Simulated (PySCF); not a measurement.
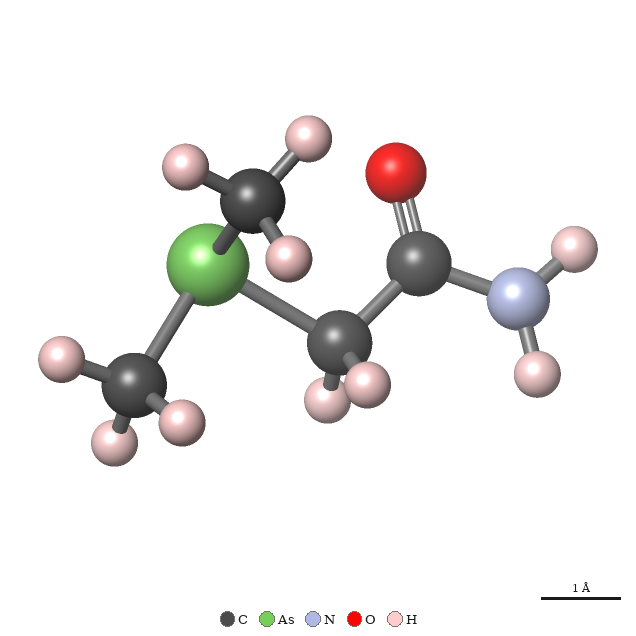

The picture shows a molecular structure as a ball-and-stick model.

The computed structure is the end point of a GFN2-xTB optimisation. No frequency run is at hand to confirm it as a minimum.

Question: Count the atoms of each element.

Answer: C4H10AsNO, 17 atoms: 4 carbon, 10 hydrogen, 1 arsenic, 1 nitrogen and 1 oxygen.

Question: Which point group does it belong to?

Answer: C1.

Question: What is its SMILES?

Answer: C[As](C)CC(N)=O

More results for the same structure follow; atom numbers are the same in all pictures, views and colours differ.

Geometry

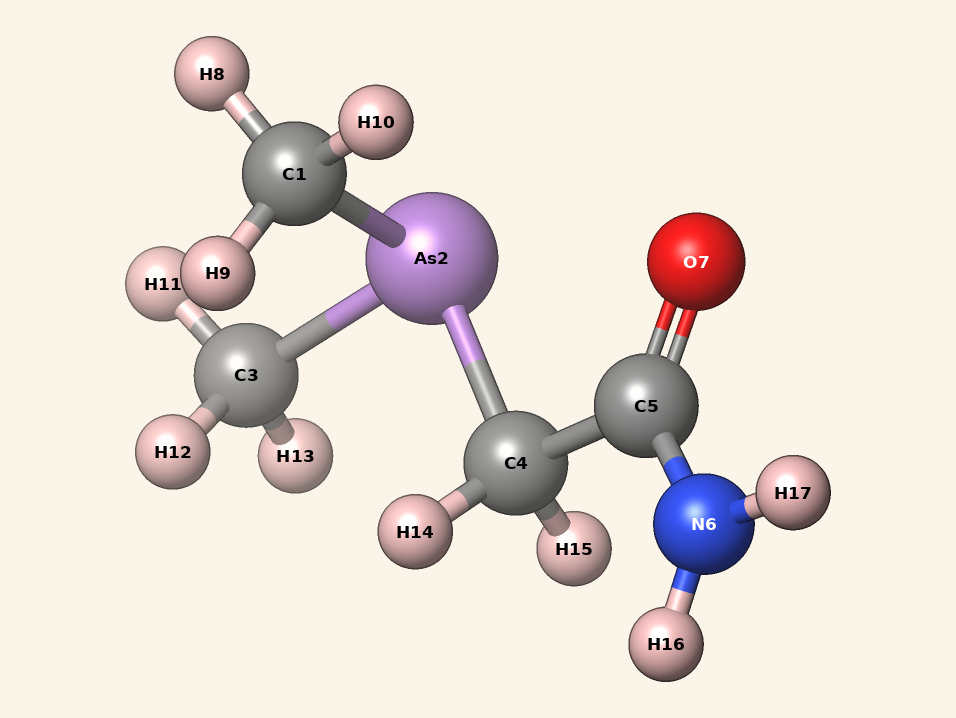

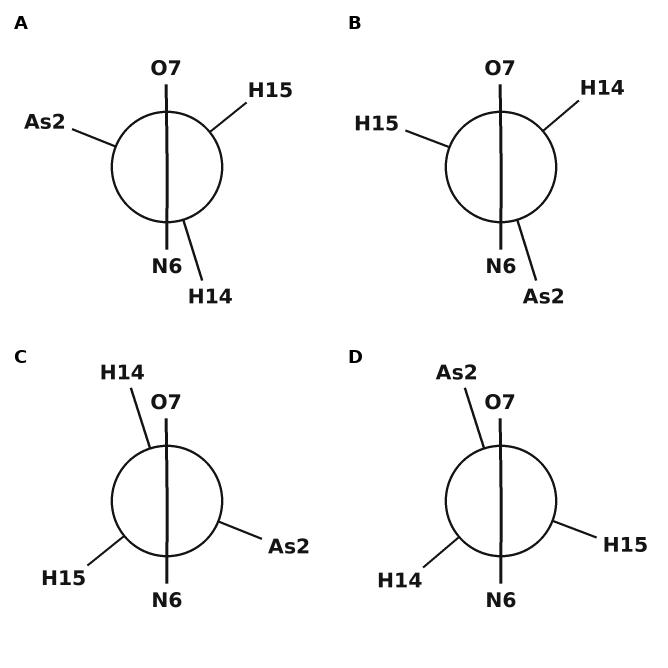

Depth is shown by fading: the farther an atom, the more it takes the colour of the background. Bonds that would overlap in a projection are set slightly apart. No frequency run is at hand to confirm it as a minimum.

Question: Which Newman projection shows the view along C5–C4, with C5 in front?

Answer: D. The torsion angle O7–C5–C4–As2 is −8°, synperiplanar (eclipsed).

Electronic properties

No frequency run is at hand to confirm it as a minimum. Properties computed with B3LYP/pcJ-1 (pcSseg-1 on As), gas phase (PySCF 2.14.0).

Question: What is the dipole moment?

Answer: 4.16 D.

Question: Estimate the HOMO–LUMO gap.

Answer: 6.69 eV.

Question: Give the HOMO energy (Kohn–Sham orbital) at this level.

Answer: −6.25 eV.

Spin–spin coupling

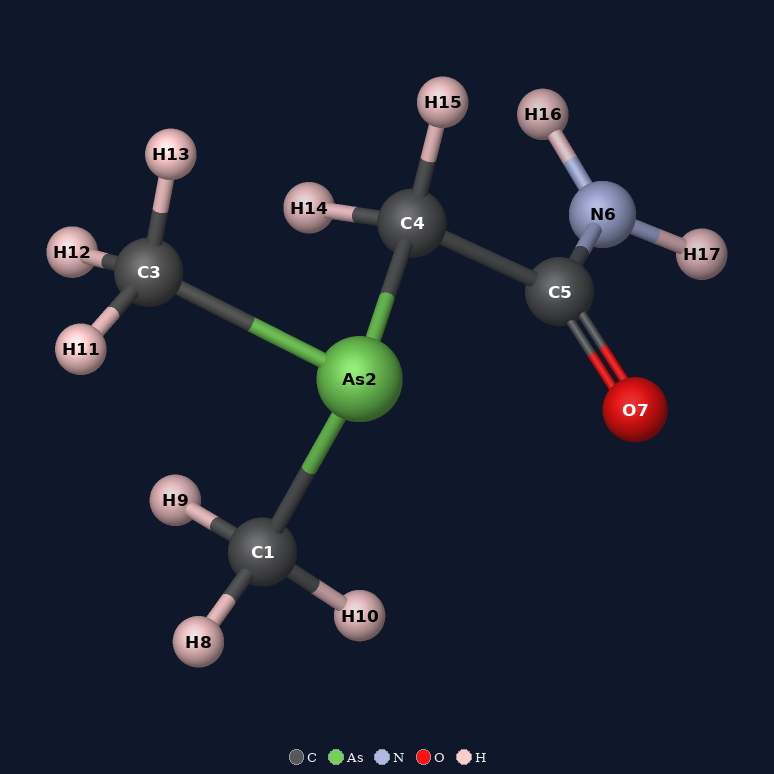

No frequency run is at hand to confirm it as a minimum. Method: B3LYP/pcJ-1 (pcSseg-1 on As) indirect spin-spin coupling, non-relativistic, gas phase (PySCF 2.14.0). Isotopes: 13C, 1H, 15N, 17O.

Give the spin–spin coupling constants of these pairs, with the number of bonds between them: C5/N6, N6/H16, N6/H17, C4/N6, N6/O7.

| pair | bonds apart | J (Hz) |
| --- | --- | --- |
| C5, N6 | 1 | −16.8 |
| N6, H16 | 1 | −94.6 |
| N6, H17 | 1 | −95.5 |
| C4, N6 | 2 | −9.0 |
| N6, O7 | 2 | 1.0 |

Quadrupole coupling

No frequency run is at hand to confirm it as a minimum. Electric field gradients from the ground-state density, B3LYP/pcJ-1 (pcSseg-1 on As) (PySCF 2.14.0), non-relativistic apart from any core potentials.

Give the largest field-gradient component, the quadrupole coupling constant and the asymmetry for 75As at As2 (Q = 314 mb), 14N at N6 (Q = 20.44 mb), 17O at O7 (Q = −25.6 mb), 2H at H8 (Q = 2.86 mb), 2H at H9 (Q = 2.86 mb).

```csv
atom,V_zz (a.u.),e²qQ/h (MHz),η
As2,−2.927,−215.9,0.17
N6,−0.999,−4.80,0.02
O7,−1.604,9.65,0.02
H8,0.305,0.205,0.01
H9,0.304,0.204,0.01
```

The geometry is semi-empirical. Around As such bond lengths and angles can be off by a tenth of an ångström or more and by several degrees, and values that hang on the shape move with them.

Run time: the PySCF run behind this (17 atoms in its input) needed 2.5 min of wall time on one thread of Arm Neoverse V1, with a peak memory of 1.3 GiB. The host was shared, so the time is rough.
